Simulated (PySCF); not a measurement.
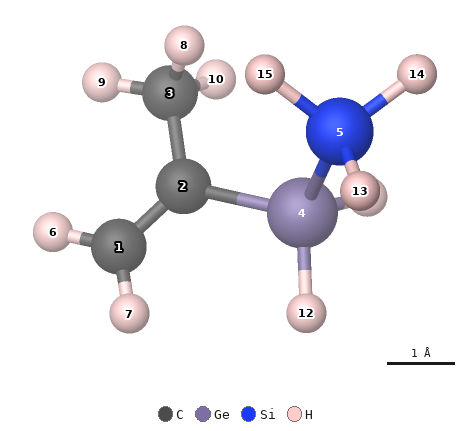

*The input geometry (ball-and-stick view, seen at a tilt; atoms are numbered from 1 in the order of the input). Sticks mark near contacts.*

Bond lengths as drawn: C–C 1.32 to 1.50 Å, C–Ge 1.97 Å, C–H 1.08 to 1.09 Å, Ge–H 1.51 to 1.52 Å, Ge–Si 2.34 Å and H–Si 1.46 to 1.47 Å.

**NMR shielding calculation, with input and output: C3H10GeSi**

System: C3H10GeSi, SMILES C=[C](C)[GeH2][SiH3].
Method: GIAO HF/pcSseg-1 NMR shielding, non-relativistic, gas phase (PySCF 2.14.0).

The geometry comes from this level: GFN2-xTB. It belongs to a series of runs on one base structure; here: HF/pcSseg-1; aux def2-qzvpp-jkfit. Figures and captions count atoms from 1; the log counts them from 0 in places.

## The input
```
{"job": {"kind": "nmr", "xc": "HF", "basis": "pcSseg-1", "pop": false, "scf": {"aux": "def2-qzvpp-jkfit"}}, "charge": 0, "multiplicity": 1}
C     -1.846339    -0.921176     0.647427
C     -1.061585    -0.248128    -0.179385
C     -1.452658     1.080887    -0.744366
Ge     0.715094    -0.908943    -0.705324
Si     2.502261     0.415204     0.030332
H     -2.815790    -0.555398     0.955983
H     -1.549070    -1.876991     1.049939
H     -0.709420     1.834609    -0.479447
H     -2.426420     1.403554    -0.380194
H     -1.485431     1.023235    -1.832844
H      0.678561    -1.032396    -2.215523
H      0.772788    -2.353068    -0.263131
H      3.426808    -0.357841     0.858163
H      3.245028     0.970011    -1.101492
H      2.001759     1.534431     0.832296
```

The first line tells a small driver script what to run in PySCF; the rest is the geometry in Å.

Run as:
```bash
OMP_NUM_THREADS=1 python <driver script> task.json out
```

## Log
```
final grid: 112312 points
cycle   1  E = -2483.3382917029  dE = -2.447e-01  |g| = 5.490e-01  |ddm| = 3.369e+00
cycle   2  E = -2483.3996117557  dE = -6.132e-02  |g| = 2.740e-01  |ddm| = 5.980e-01
cycle   3  E = -2483.4078760860  dE = -8.264e-03  |g| = 6.871e-02  |ddm| = 2.080e-01
cycle   4  E = -2483.4092926903  dE = -1.417e-03  |g| = 1.006e-02  |ddm| = 1.135e-01
cycle   5  E = -2483.4093381767  dE = -4.549e-05  |g| = 2.483e-03  |ddm| = 2.459e-02
cycle   6  E = -2483.4093419594  dE = -3.783e-06  |g| = 9.739e-04  |ddm| = 6.606e-03
cycle   7  E = -2483.4093424326  dE = -4.732e-07  |g| = 3.020e-04  |ddm| = 2.511e-03
cycle   8  E = -2483.4093424863  dE = -5.371e-08  |g| = 1.075e-04  |ddm| = 7.408e-04
cycle   9  E = -2483.4093424925  dE = -6.237e-09  |g| = 3.249e-05  |ddm| = 2.704e-04
cycle  10  E = -2483.4093424932  dE = -6.830e-10  |g| = 1.265e-05  |ddm| = 7.287e-05
converged SCF energy = -2483.4093424932

GIAO shielding tensors (ppm)
atom      isotropic    diamagn.    paramagn.     s11        s22        s33       span
  0 C       60.623     253.137    -192.514    -67.332     98.849    150.350    217.682
  1 C       43.961     266.246    -222.285    -84.109     31.813    184.177    268.286
  2 C      167.442     244.096     -76.653    153.464    157.073    191.790     38.325
  3 Ge    1704.823    2756.753   -1051.931   1607.239   1687.327   1819.902    212.662
  4 Si     490.890     875.475    -384.585    483.223    490.108    499.338     16.115
  5 H       26.189      31.554      -5.364     22.465     24.860     31.243      8.779
  6 H       26.681      32.558      -5.877     23.175     23.941     32.928      9.753
  7 H       30.259      30.773      -0.514     25.110     30.520     35.147     10.037
  8 H       30.032      30.561      -0.529     25.685     28.069     36.342     10.657
  9 H       30.149      30.016       0.134     25.688     28.932     35.829     10.141
 10 H       28.450      30.950      -2.501     22.202     23.415     39.732     17.530
 11 H       28.502      31.532      -3.030     21.782     23.762     39.960     18.178
 12 H       28.754      28.358       0.396     24.746     26.315     35.200     10.453
 13 H       28.720      28.284       0.436     24.848     26.272     35.041     10.193
 14 H       28.810      28.495       0.315     24.603     27.547     34.279      9.676
```

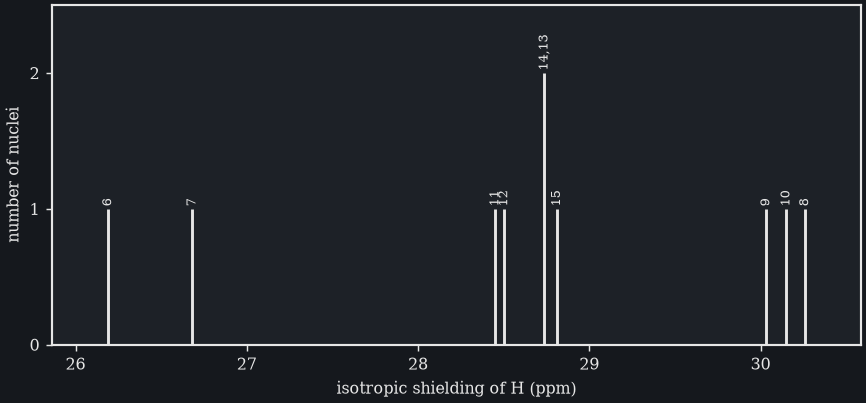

*Isotropic shieldings of the hydrogen nuclei in this fixed geometry, labelled by atom number; shielding grows to the right, so chemical shift grows to the left.*

The least shielded is H6 (26.2 ppm), the most shielded H8 (30.3 ppm).

## Summary

- outcome: converged
- total energy: −2483.409342 hartree
- HOMO: −9.76 eV
- LUMO: 3.12 eV
- dipole moment: 0.54 D
- isotropic shielding, C: 44.0 to 167.4 ppm
- isotropic shielding, Ge: 1704.8 ppm
- isotropic shielding, Si: 490.9 ppm
- isotropic shielding, H: 26.2 to 30.3 ppm
- hardware: 1 CPU thread, shared host
- wall time: 9.3 s
- peak memory: 0.73 GiB

## Remarks

Settings chosen away from the usual ones: HF/pcSseg-1; aux def2-qzvpp-jkfit. Spin–orbit coupling is left out, which matters for the heavy atoms.

Hardware: one thread of Arm Neoverse V1. The machine was shared with other jobs.
